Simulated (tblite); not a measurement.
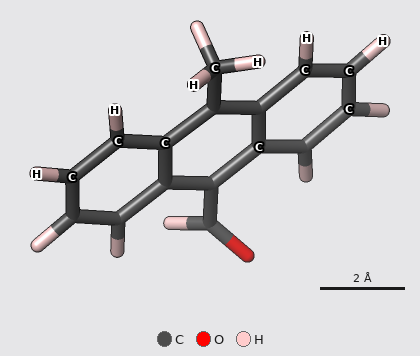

*The starting structure (stick view, seen at a tilt).*

Bond lengths as drawn: C–C 1.37 to 1.53 Å, C–H 1.08 to 1.11 Å and C–O 1.22 Å.

## Run report: C$_{16}$H$_{12}$O, geometry relaxation

C$_{16}$H$_{12}$O, SMILES Cc1c2ccccc2c(C=O)c2ccccc12, computed with GFN2-xTB geometry optimisation, gas phase (tblite 0.8.0).

It belongs to a series of runs on one base structure; here: H replaced by CH3.

### Input file
```
{"job": {"kind": "relax", "xc": "GFN2-xTB", "basis": "xTB"}, "charge": 0, "multiplicity": 1}
C     -0.289200    -2.810400    -0.130700
C     -0.144000    -1.293200    -0.072700
C      1.177600    -0.726500    -0.157000
C      2.336900    -1.485600    -0.405000
C      3.612500    -0.933100    -0.442600
C      3.761200     0.427500    -0.268600
C      2.639200     1.221000    -0.057200
C      1.329500     0.680700    -0.015200
C      0.163900     1.466900     0.165600
C      0.335600     2.940300     0.258900
O     -0.150600     3.621800     1.144700
C     -1.157400     0.923400     0.197500
C     -2.330700     1.722300     0.335100
C     -3.602100     1.171900     0.320800
C     -3.759600    -0.183300     0.183400
C     -2.627100    -0.995900     0.063400
C     -1.302700    -0.471300     0.068000
H      0.558600    -3.337400     0.300400
H     -0.435800    -3.121500    -1.161800
H     -1.134400    -3.157200     0.479800
H      2.275400    -2.560300    -0.552100
H      4.479400    -1.559800    -0.626500
H      4.761100     0.886500    -0.275300
H      2.806800     2.274300     0.098200
H      0.970200     3.401200    -0.525600
H     -2.268100     2.801000     0.439900
H     -4.473600     1.820200     0.430100
H     -4.748300    -0.635500     0.172400
H     -2.804200    -2.060000    -0.080700
```

The first line tells a small driver script what to run in tblite; the rest is the geometry in Å.

Run as:
```bash
OMP_NUM_THREADS=1 python <driver script> task.json out
```

### Log
```
step      E/eV     max force
  0   -1208.29279    2.285
  1   -1208.43910    1.129
  2   -1208.47517    0.694
  3   -1208.50031    0.509
  4   -1208.53808    0.481
  5   -1208.56926    0.255
  6   -1208.57945    0.199
  7   -1208.58959    0.167
  8   -1208.59512    0.155
  9   -1208.59884    0.110
 10   -1208.60094    0.100
 11   -1208.60238    0.090
 12   -1208.60335    0.072
 13   -1208.60408    0.057
 14   -1208.60471    0.061
 15   -1208.60534    0.063
 16   -1208.60603    0.061
 17   -1208.60681    0.052
 18   -1208.60770    0.062
 19   -1208.60870    0.076
 20   -1208.60979    0.069
 21   -1208.61103    0.086
 22   -1208.61248    0.085
 23   -1208.61407    0.090
 24   -1208.61558    0.089
 25   -1208.61685    0.072
 26   -1208.61792    0.065
 27   -1208.61889    0.075
 28   -1208.61981    0.073
 29   -1208.62054    0.080
 30   -1208.62073    0.190
 31   -1208.62132    0.034
 32   -1208.62150    0.028
 33   -1208.62167    0.030
 34   -1208.62182    0.027
 35   -1208.62204    0.035
 36   -1208.62222    0.034
 37   -1208.62238    0.024
 38   -1208.62251    0.022
 39   -1208.62263    0.025
 40   -1208.62274    0.025
 41   -1208.62282    0.022
 42   -1208.62287    0.016
 43   -1208.62291    0.011
 44   -1208.62293    0.012
 45   -1208.62295    0.011
 46   -1208.62297    0.011
 47   -1208.62300    0.011
 48   -1208.62303    0.010
 49   -1208.62305    0.012
 50   -1208.62308    0.012
 51   -1208.62311    0.011
 52   -1208.62314    0.012
 53   -1208.62318    0.011
 54   -1208.62321    0.011
 55   -1208.62324    0.014
 56   -1208.62329    0.016
 57   -1208.62333    0.015
 58   -1208.62336    0.011
 59   -1208.62338    0.008
```

### Trajectory as extended XYZ (Å, eV, eV/Å), 8 of the 60 frames kept, from step=0 to step=59
```
29
Properties=species:S:1:pos:R:3:forces:R:3 step=0 energy=-1208.29279
C    -0.2892   -2.8104   -0.1307   -0.3190   0.4120   0.5230
C    -0.1440   -1.2932   -0.0727    0.4440  -0.2330   0.0740
C     1.1776   -0.7265   -0.1570   -1.2750  -0.5030  -0.0280
C     2.3369   -1.4856   -0.4050    1.1130  -0.4230   0.0310
C     3.6125   -0.9331   -0.4426   -1.0250  -1.0270  -0.1740
C     3.7612    0.4275   -0.2686   -0.3500   1.5050   0.3500
C     2.6392    1.2210   -0.0572    0.7990  -0.3660  -0.0460
C     1.3295    0.6807   -0.0152   -0.4400   0.3600  -0.1150
C     0.1639    1.4669    0.1656   -0.1470   0.6060  -0.2190
C     0.3356    2.9403    0.2589   -0.4550   0.0180   1.0720
O    -0.1506    3.6218    1.1447    0.3440  -0.3190  -0.9000
C    -1.1574    0.9234    0.1975    0.6170   1.1400   0.2170
C    -2.3307    1.7223    0.3351   -0.4460   0.0020  -0.1000
C    -3.6021    1.1719    0.3208    0.7360   1.5620   0.2270
C    -3.7596   -0.1833    0.1834    1.0370  -2.0260  -0.2030
C    -2.6271   -0.9959    0.0634   -1.0150   0.2520  -0.0440
C    -1.3027   -0.4713    0.0680    0.2740  -1.3630  -0.1680
H     0.5586   -3.3374    0.3004    0.2040   0.2290  -0.2280
H    -0.4358   -3.1215   -1.1618    0.0040  -0.0980  -0.0040
H    -1.1344   -3.1572    0.4798    0.0550   0.2800  -0.3550
H     2.2754   -2.5603   -0.5521   -0.1350   0.2360   0.0220
H     4.4794   -1.5598   -0.6265   -0.2200   0.0560   0.0360
H     4.7611    0.8865   -0.2753   -0.6020  -0.2310  -0.0250
H     2.8068    2.2743    0.0982   -0.1790   0.0750   0.0000
H     0.9702    3.4012   -0.5256   -0.0570  -0.0820   0.0720
H    -2.2681    2.8010    0.4399    0.2610  -0.2530  -0.0080
H    -4.4736    1.8202    0.4301    0.3320  -0.1800  -0.0520
H    -4.7483   -0.6355    0.1724    0.2500   0.0760  -0.0270
H    -2.8042   -2.0600   -0.0807    0.1930   0.2940   0.0720
29
Properties=species:S:1:pos:R:3:forces:R:3 step=8 energy=-1208.59512
C    -0.2963   -2.8005   -0.1162    0.0110   0.0000  -0.0580
C    -0.1393   -1.3075   -0.0680   -0.0520  -0.1170  -0.0460
C     1.1411   -0.7342   -0.1661   -0.0290  -0.0030  -0.0330
C     2.3126   -1.5108   -0.3888   -0.0590   0.0190  -0.0350
C     3.5456   -0.9413   -0.4401    0.0930   0.0710  -0.0050
C     3.6981    0.4442   -0.2510    0.0380  -0.0550  -0.0390
C     2.6048    1.2288   -0.0534    0.0150   0.0260  -0.0220
C     1.2942    0.6836   -0.0440   -0.0230  -0.0210   0.0950
C     0.1598    1.4904    0.1587    0.0140   0.0840   0.0170
C     0.3278    2.9467    0.2885    0.0670   0.0280  -0.0470
O    -0.1708    3.6616    1.1210   -0.0370  -0.0260  -0.0740
C    -1.1277    0.9261    0.1979    0.0180  -0.0710   0.0580
C    -2.2899    1.7277    0.3308   -0.0270   0.0190   0.0060
C    -3.5333    1.1771    0.3291   -0.0060  -0.0800  -0.0170
C    -3.6875   -0.2133    0.1829   -0.0980   0.0910   0.0050
C    -2.6000   -1.0169    0.0533    0.0930  -0.0840   0.0020
C    -1.2771   -0.4921    0.0636    0.0060   0.0180  -0.0310
H     0.5886   -3.2956    0.2763   -0.1410  -0.0190   0.0560
H    -0.4368   -3.1303   -1.1480    0.0000   0.0110   0.0220
H    -1.1617   -3.1207    0.4598    0.1520  -0.0250   0.0190
H     2.2404   -2.5741   -0.5489   -0.0800  -0.0060   0.0190
H     4.4210   -1.5459   -0.6231    0.0040  -0.0320   0.0050
H     4.6884    0.8742   -0.2734   -0.0100   0.0200   0.0240
H     2.7449    2.2863    0.1025   -0.0740   0.0410   0.0070
H     0.9783    3.3816   -0.5023    0.0200   0.0130   0.0660
H    -2.1890    2.7943    0.4373    0.0740   0.0440   0.0040
H    -4.4100    1.7968    0.4248   -0.0320   0.0600   0.0230
H    -4.6819   -0.6336    0.1651   -0.0110  -0.0250  -0.0020
H    -2.7642   -2.0748   -0.0810    0.0730   0.0200  -0.0180
29
Properties=species:S:1:pos:R:3:forces:R:3 step=17 energy=-1208.60681
C    -0.2965   -2.8086   -0.1197    0.0020   0.0130   0.0010
C    -0.1414   -1.3139   -0.0767   -0.0040  -0.0240   0.0100
C     1.1363   -0.7326   -0.1732   -0.0280  -0.0090  -0.0070
C     2.3074   -1.5051   -0.3979   -0.0150   0.0030  -0.0120
C     3.5441   -0.9383   -0.4471   -0.0080  -0.0250   0.0310
C     3.6973    0.4465   -0.2556   -0.0040  -0.0080  -0.0020
C     2.6015    1.2274   -0.0515   -0.0120   0.0140  -0.0470
C     1.2915    0.6831   -0.0403   -0.0040  -0.0020   0.0480
C     0.1632    1.4967    0.1671   -0.0110   0.0110  -0.0290
C     0.3329    2.9526    0.2854   -0.0090   0.0180  -0.0030
O    -0.2020    3.6767    1.0879   -0.0360   0.0040  -0.0380
C    -1.1229    0.9254    0.2071    0.0040  -0.0070   0.0170
C    -2.2861    1.7254    0.3376    0.0010   0.0020   0.0000
C    -3.5319    1.1771    0.3319    0.0040  -0.0030   0.0050
C    -3.6875   -0.2126    0.1828    0.0130  -0.0200  -0.0090
C    -2.5953   -1.0140    0.0493    0.0200  -0.0090   0.0230
C    -1.2735   -0.4911    0.0634    0.0100  -0.0180  -0.0300
H     0.5787   -3.3089    0.2860   -0.0340   0.0250  -0.0060
H    -0.4380   -3.1455   -1.1491    0.0010   0.0120   0.0450
H    -1.1515   -3.1317    0.4682    0.0340   0.0140  -0.0190
H     2.2132   -2.5679   -0.5479    0.0420  -0.0110  -0.0170
H     4.4154   -1.5522   -0.6184    0.0200   0.0010  -0.0200
H     4.6848    0.8830   -0.2697    0.0020  -0.0100  -0.0010
H     2.7214    2.2873    0.1037    0.0400   0.0190   0.0210
H     1.0112    3.3862   -0.4800    0.0310  -0.0260   0.0320
H    -2.1690    2.7907    0.4421   -0.0210   0.0330   0.0190
H    -4.4048    1.8050    0.4297   -0.0020  -0.0040   0.0080
H    -4.6794   -0.6402    0.1640    0.0000   0.0110  -0.0040
H    -2.7391   -2.0726   -0.0917   -0.0360  -0.0030  -0.0180
29
Properties=species:S:1:pos:R:3:forces:R:3 step=25 energy=-1208.61685
C    -0.2959   -2.8112   -0.1115    0.0020   0.0170   0.0130
C    -0.1413   -1.3138   -0.0795   -0.0080  -0.0350   0.0170
C     1.1365   -0.7301   -0.1784   -0.0300  -0.0010  -0.0030
C     2.3063   -1.5045   -0.4094   -0.0210   0.0110  -0.0120
C     3.5442   -0.9402   -0.4512   -0.0160  -0.0170  -0.0140
C     3.6952    0.4432   -0.2587    0.0440  -0.0260   0.0090
C     2.6023    1.2281   -0.0558    0.0150  -0.0150   0.0280
C     1.2909    0.6874   -0.0392    0.0060   0.0020   0.0020
C     0.1612    1.5045    0.1680    0.0160   0.0030   0.0470
C     0.3289    2.9587    0.2773   -0.0240   0.0090  -0.0380
O    -0.3016    3.7150    0.9773    0.0130  -0.0340  -0.0290
C    -1.1245    0.9276    0.2169    0.0110  -0.0190  -0.0410
C    -2.2875    1.7261    0.3548   -0.0040  -0.0280   0.0240
C    -3.5310    1.1739    0.3459   -0.0170  -0.0170   0.0100
C    -3.6850   -0.2137    0.1838   -0.0220  -0.0110  -0.0210
C    -2.5947   -1.0162    0.0423    0.0180   0.0130  -0.0060
C    -1.2738   -0.4902    0.0633    0.0200  -0.0170  -0.0270
H     0.5771   -3.3115    0.3003   -0.0020   0.0630  -0.0290
H    -0.4409   -3.1640   -1.1354    0.0190   0.0550   0.0430
H    -1.1481   -3.1345    0.4809    0.0070   0.0620  -0.0170
H     2.2194   -2.5657   -0.5760   -0.0280  -0.0110   0.0170
H     4.4159   -1.5530   -0.6247    0.0150  -0.0020  -0.0200
H     4.6827    0.8777   -0.2713    0.0320   0.0100   0.0030
H     2.7444    2.2832    0.1138   -0.0220   0.0020  -0.0110
H     1.1073    3.3675   -0.3995   -0.0010  -0.0140   0.0310
H    -2.1810    2.7912    0.4747    0.0210   0.0010  -0.0090
H    -4.4028    1.8015    0.4471   -0.0340  -0.0060   0.0150
H    -4.6771   -0.6381    0.1562   -0.0320  -0.0130  -0.0030
H    -2.7470   -2.0709   -0.1248    0.0220   0.0210   0.0180
29
Properties=species:S:1:pos:R:3:forces:R:3 step=34 energy=-1208.62182
C    -0.2941   -2.8004   -0.1039    0.0010   0.0000  -0.0030
C    -0.1409   -1.3069   -0.0802    0.0030  -0.0140   0.0110
C     1.1379   -0.7266   -0.1787   -0.0170   0.0010  -0.0020
C     2.3042   -1.5046   -0.4170   -0.0170   0.0040   0.0170
C     3.5448   -0.9454   -0.4583   -0.0150  -0.0170  -0.0130
C     3.7011    0.4360   -0.2567    0.0000  -0.0050   0.0020
C     2.6092    1.2225   -0.0491    0.0010  -0.0010   0.0090
C     1.2949    0.6889   -0.0340   -0.0050   0.0060  -0.0090
C     0.1622    1.5053    0.1725    0.0010   0.0060   0.0110
C     0.3259    2.9574    0.2699   -0.0120   0.0230  -0.0090
O    -0.3504    3.7301    0.9081    0.0160   0.0000  -0.0020
C    -1.1258    0.9280    0.2143    0.0040   0.0010  -0.0080
C    -2.2918    1.7197    0.3639   -0.0010   0.0020  -0.0040
C    -3.5360    1.1671    0.3544   -0.0010   0.0000   0.0000
C    -3.6899   -0.2185    0.1791    0.0070  -0.0190  -0.0060
C    -2.5958   -1.0155    0.0335    0.0160   0.0000   0.0000
C    -1.2757   -0.4873    0.0570    0.0160  -0.0110  -0.0080
H     0.5827   -3.2923    0.3070   -0.0150   0.0060   0.0000
H    -0.4381   -3.1523   -1.1267    0.0010   0.0010   0.0100
H    -1.1477   -3.1145    0.4899    0.0170   0.0040  -0.0050
H     2.2100   -2.5655   -0.5842   -0.0060   0.0080  -0.0020
H     4.4149   -1.5581   -0.6404    0.0020  -0.0120  -0.0130
H     4.6898    0.8694   -0.2694    0.0110  -0.0020   0.0050
H     2.7519    2.2773    0.1172    0.0160   0.0110   0.0110
H     1.1532    3.3539   -0.3508    0.0000   0.0030   0.0010
H    -2.1818    2.7832    0.4895   -0.0160   0.0200   0.0010
H    -4.4095    1.7915    0.4660   -0.0070   0.0000   0.0100
H    -4.6820   -0.6442    0.1489   -0.0040  -0.0120  -0.0020
H    -2.7429   -2.0702   -0.1343    0.0070  -0.0010  -0.0020
29
Properties=species:S:1:pos:R:3:forces:R:3 step=42 energy=-1208.62287
C    -0.2926   -2.7972   -0.1013   -0.0010   0.0040   0.0050
C    -0.1403   -1.3036   -0.0781    0.0000  -0.0030  -0.0050
C     1.1367   -0.7215   -0.1763   -0.0010  -0.0040   0.0040
C     2.2989   -1.5036   -0.4167    0.0000   0.0030  -0.0080
C     3.5410   -0.9494   -0.4645   -0.0010  -0.0040   0.0020
C     3.7021    0.4305   -0.2553   -0.0050   0.0020   0.0010
C     2.6134    1.2211   -0.0432   -0.0050  -0.0010   0.0030
C     1.2957    0.6939   -0.0318   -0.0040  -0.0010  -0.0040
C     0.1618    1.5111    0.1713    0.0020   0.0030   0.0040
C     0.3254    2.9637    0.2656    0.0050   0.0080   0.0040
O    -0.3562    3.7410    0.8924    0.0030  -0.0130  -0.0080
C    -1.1264    0.9323    0.2105    0.0020   0.0020  -0.0020
C    -2.2955    1.7198    0.3630    0.0000  -0.0010  -0.0020
C    -3.5377    1.1618    0.3561   -0.0030  -0.0010   0.0010
C    -3.6886   -0.2238    0.1757   -0.0010  -0.0070   0.0080
C    -2.5920   -1.0166    0.0295    0.0040   0.0020  -0.0040
C    -1.2744   -0.4837    0.0541    0.0060  -0.0020   0.0090
H     0.5830   -3.2889    0.3116   -0.0050   0.0050  -0.0020
H    -0.4368   -3.1504   -1.1236    0.0020   0.0020   0.0130
H    -1.1453   -3.1104    0.4937    0.0010  -0.0020  -0.0030
H     2.1988   -2.5633   -0.5858    0.0010   0.0010  -0.0050
H     4.4068   -1.5658   -0.6551    0.0070   0.0000  -0.0050
H     4.6929    0.8602   -0.2649    0.0000  -0.0040   0.0000
H     2.7641    2.2745    0.1278   -0.0020   0.0030   0.0100
H     1.1637    3.3554   -0.3432   -0.0010   0.0020  -0.0050
H    -2.1931    2.7842    0.4915    0.0070   0.0030  -0.0020
H    -4.4125    1.7829    0.4771   -0.0060  -0.0020  -0.0030
H    -4.6786   -0.6544    0.1455   -0.0080   0.0020   0.0000
H    -2.7339   -2.0719   -0.1385   -0.0010   0.0020  -0.0060
29
Properties=species:S:1:pos:R:3:forces:R:3 step=51 energy=-1208.62311
C    -0.2928   -2.7962   -0.0975    0.0010   0.0010   0.0010
C    -0.1404   -1.3026   -0.0765    0.0020  -0.0050  -0.0090
C     1.1368   -0.7213   -0.1770   -0.0050  -0.0050   0.0060
C     2.2982   -1.5038   -0.4207   -0.0050   0.0030  -0.0080
C     3.5404   -0.9499   -0.4682   -0.0060  -0.0020  -0.0020
C     3.7017    0.4292   -0.2537   -0.0010   0.0050   0.0010
C     2.6139    1.2202   -0.0388   -0.0060  -0.0020   0.0060
C     1.2958    0.6940   -0.0310   -0.0050  -0.0030   0.0010
C     0.1624    1.5120    0.1713   -0.0010  -0.0020   0.0000
C     0.3268    2.9648    0.2628   -0.0020   0.0030   0.0060
O    -0.3564    3.7426    0.8873    0.0000  -0.0030  -0.0030
C    -1.1264    0.9336    0.2111    0.0020   0.0000  -0.0020
C    -2.2966    1.7199    0.3627    0.0030  -0.0020   0.0010
C    -3.5384    1.1604    0.3579    0.0020   0.0050  -0.0010
C    -3.6886   -0.2252    0.1775    0.0040  -0.0070  -0.0020
C    -2.5913   -1.0165    0.0291    0.0050   0.0030  -0.0080
C    -1.2742   -0.4825    0.0557    0.0080  -0.0060   0.0020
H     0.5834   -3.2861    0.3161   -0.0050   0.0000   0.0000
H    -0.4360   -3.1505   -1.1195    0.0030  -0.0010   0.0080
H    -1.1458   -3.1098    0.4967    0.0050   0.0030   0.0010
H     2.1967   -2.5629   -0.5934    0.0020   0.0030  -0.0030
H     4.4066   -1.5648   -0.6622    0.0000  -0.0020  -0.0030
H     4.6931    0.8568   -0.2620    0.0060   0.0070   0.0040
H     2.7642    2.2724    0.1397    0.0040   0.0030   0.0010
H     1.1653    3.3569   -0.3458   -0.0020  -0.0090  -0.0040
H    -2.1932    2.7845    0.4887   -0.0040   0.0050   0.0000
H    -4.4152    1.7788    0.4773    0.0030   0.0100   0.0020
H    -4.6787   -0.6556    0.1456   -0.0040   0.0000   0.0010
H    -2.7314   -2.0707   -0.1460   -0.0050  -0.0020   0.0050
29
Properties=species:S:1:pos:R:3:forces:R:3 step=59 energy=-1208.62338
C    -0.2918   -2.7962   -0.0913    0.0020  -0.0020  -0.0010
C    -0.1401   -1.3028   -0.0766   -0.0030  -0.0030  -0.0070
C     1.1367   -0.7215   -0.1789   -0.0030  -0.0030   0.0040
C     2.2973   -1.5023   -0.4305   -0.0010  -0.0020   0.0030
C     3.5394   -0.9482   -0.4760   -0.0020  -0.0010   0.0010
C     3.7014    0.4291   -0.2494    0.0010   0.0030   0.0010
C     2.6136    1.2187   -0.0288    0.0000   0.0010   0.0010
C     1.2956    0.6927   -0.0273   -0.0010  -0.0010  -0.0020
C     0.1623    1.5107    0.1742    0.0010   0.0020  -0.0030
C     0.3268    2.9634    0.2597    0.0000   0.0060   0.0020
O    -0.3561    3.7444    0.8801    0.0000   0.0030   0.0010
C    -1.1265    0.9334    0.2113    0.0020  -0.0020  -0.0050
C    -2.2964    1.7203    0.3616    0.0040  -0.0010  -0.0020
C    -3.5379    1.1604    0.3587    0.0010   0.0050  -0.0040
C    -3.6880   -0.2252    0.1775   -0.0020   0.0020  -0.0030
C    -2.5909   -1.0162    0.0258   -0.0030   0.0000   0.0050
C    -1.2738   -0.4826    0.0551   -0.0010  -0.0040   0.0010
H     0.5840   -3.2838    0.3258    0.0010   0.0020   0.0010
H    -0.4334   -3.1558   -1.1115   -0.0010  -0.0040   0.0030
H    -1.1454   -3.1064    0.5039    0.0030  -0.0010  -0.0020
H     2.1954   -2.5601   -0.6099   -0.0030  -0.0020  -0.0040
H     4.4047   -1.5625   -0.6762    0.0020   0.0040  -0.0040
H     4.6926    0.8573   -0.2529    0.0060   0.0000   0.0030
H     2.7639    2.2694    0.1586    0.0020   0.0030   0.0010
H     1.1643    3.3507   -0.3532    0.0010   0.0020   0.0000
H    -2.1947    2.7855    0.4843    0.0060  -0.0010   0.0050
H    -4.4131    1.7812    0.4788   -0.0060  -0.0040   0.0010
H    -4.6781   -0.6558    0.1465   -0.0030   0.0010  -0.0020
H    -2.7317   -2.0699   -0.1523   -0.0010  -0.0020   0.0060
```

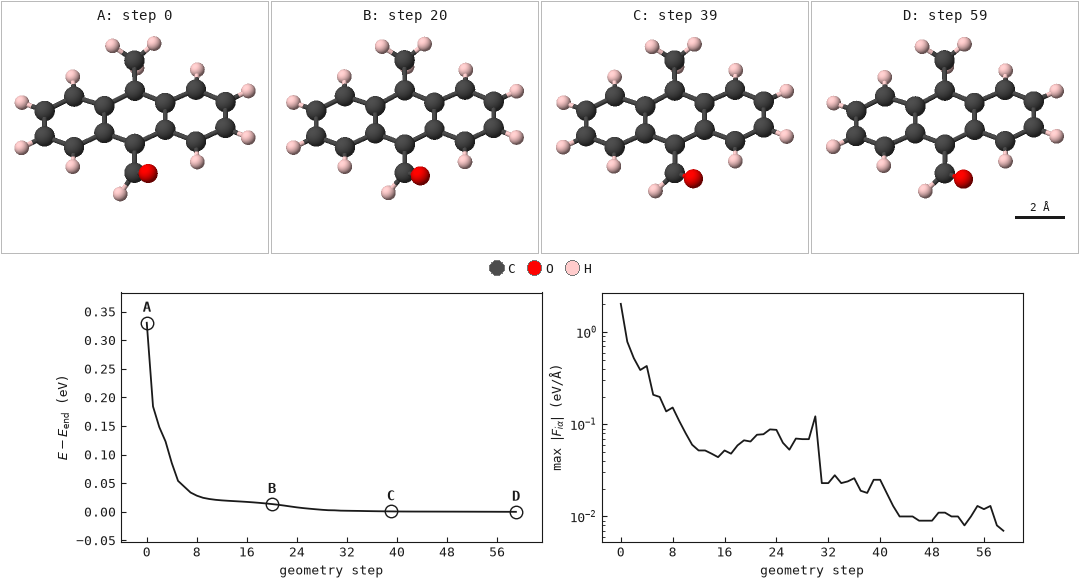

*Frames of the relaxation (ball-and-stick view, seen at a tilt) above the curves, on which the letters mark them (steps are counted from 0).*

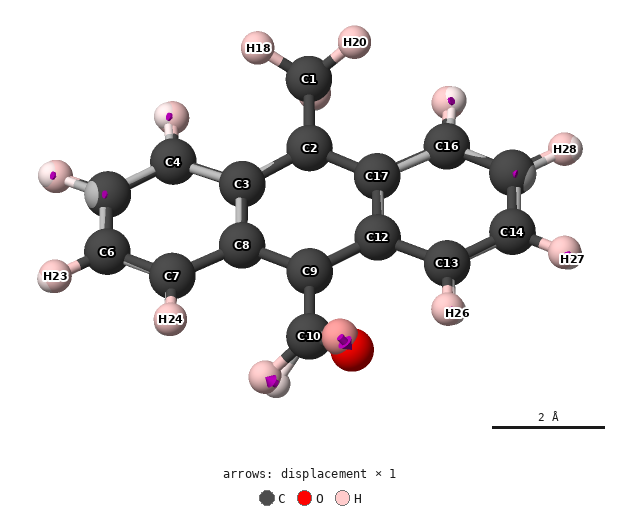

*Start (faint) and end (solid) with the displacements as pink arrows, at true length (ball-and-stick view, seen at a tilt). The two geometries are laid on each other by the best rigid fit.*

The largest move after the best rigid fit is that of O11, 0.36 Å. By element the largest moves are O 0.36 Å, H 0.26 Å, C 0.08 Å. Among the contacts that change: C15–C16 1.399 → 1.361 Å, C14–C15 1.371 → 1.405 Å, C2–C3 1.440 → 1.407 Å, C5–C6 1.380 → 1.405 Å. Among the angles that change: H18–C1–H20 103.1° → 107.2°, C9–C10–O11 123.6° → 127.4°, C8–C9–C12 123.5° → 119.9°. The energy falls by 0.331 eV in 59 geometry steps. Largest force component: 2 eV/Å at the start, 0.007 eV/Å at the end. (Atoms are counted from 1 in the order of the input.)

### Key numbers

| quantity | value |
| --- | --- |
| outcome | converged |
| total energy | −1208.6234 eV |
| hardware | 1 CPU thread, shared host |
| wall time | 0.82 s |
| peak memory | 0.18 GiB |

Hardware: one thread of Arm Neoverse V2. The machine was shared with other jobs.
